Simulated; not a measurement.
# Electrostatic potential of two layers of Ga₂Se₂

Two layers of Ga₂Se₂ between vacuum on both sides (r²SCAN-D4, 18 × 18 k-points in the plane). The curve is the electrostatic potential energy of an electron, averaged over planes parallel to the surface; zero is the valence edge.

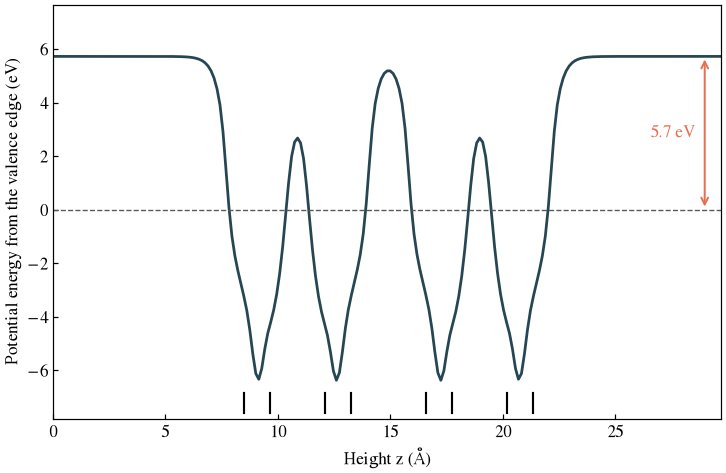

Away from the layers the potential is flat, and its height above the valence edge is the ionisation energy: 5.7 eV on both faces. The ticks at the foot mark the eight atomic layers, 12.9 Å from the first to the last. Near the atoms the curve depends on how their cores are smoothed; only its flat parts count here. The sheet is a model: the run doesn't tell whether it can be made.

Unless a measurement is named, the values are calculated.

Run time: 1.8 min on 4 threads of Arm Neoverse V1, shared host (SCF and DOS, r2SCAN-D4, GaSe, 8 atoms, k-mesh 18×18×1, cutoff 500 eV).
